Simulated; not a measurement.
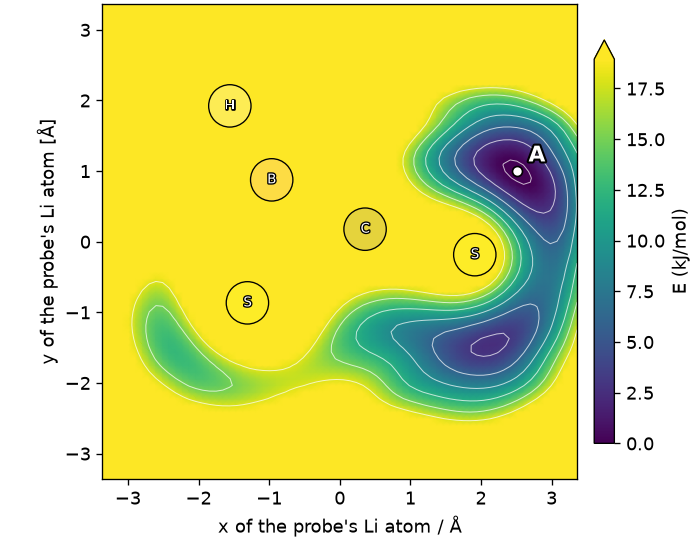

CHBS₂ (SMILES S=C1BS1) with the probe Li+. The probe is moved over a plane parallel to the molecule's main plane, 2.10 Å above it. Coordinates scanned: (1) x of the probe's Li atom; (2) y of the probe's Li atom. Nothing is relaxed (molecule and probe rigid). The scan uses a 17 × 17 grid. Points are written as (first, second). All energies are given in kJ/mol relative to the lowest grid point. These are results of RKS PBE-D4/def2-SVP, not measurements.

The picture shows a smooth colour map with a few white contour lines, labelled circles for the molecule's atoms, projected on the plane, one colour for all values above the top of the scale, the point A. Between grid points the surface is interpolated.

What is the easiest way out of the well at A, and how high is the barrier?

The easiest path leads from the well at about (2.51 Å, 0.99 Å) to the well at about (2.13 Å, −1.47 Å), about 2.9 kJ/mol higher. Its highest point lies about 7.8 kJ/mol above the bottom of the first well on the interpolated surface, at (2.94 Å, −0.42 Å) [nearest 1 S at 2.35 Å]. Seen from the upper well the barrier is about 4.8 kJ/mol. This is the barrier on the constrained surface; relaxing the other coordinates would change it.

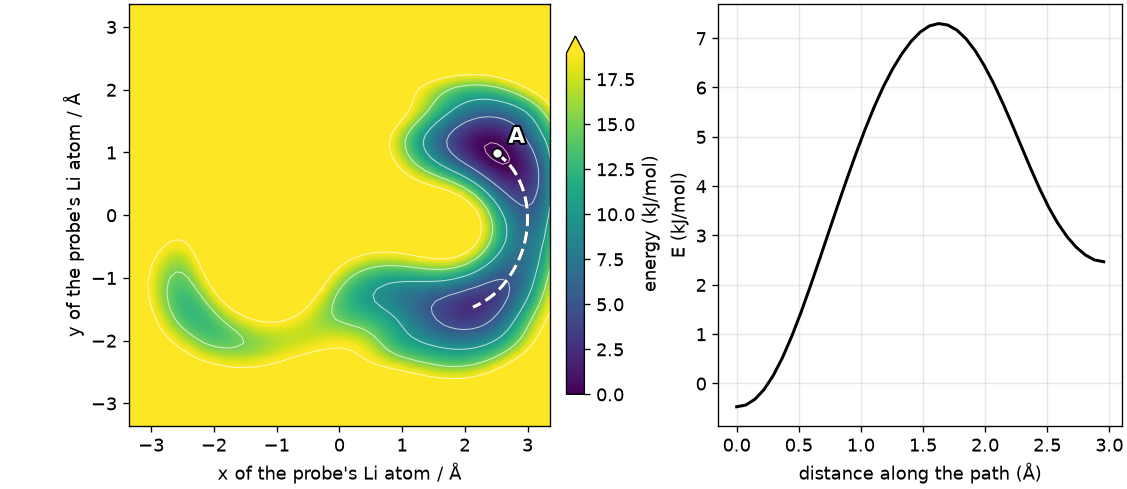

In the figure: a smooth colour map with a few white contour lines, a line along the lowest path, one colour for all values above the top of the scale, the energy along the path at the right. Between grid points the surface is interpolated.

The run behind this (6 atoms in its input) needed 14 min of wall time on one thread of Arm Neoverse V1. The command was `dft run input.yaml --threads 1 --pin off --max-ram 2560MiB --backend cpu --events-out ev --progress --plain --runs-dir out`. The host was shared, and the program was a development build.
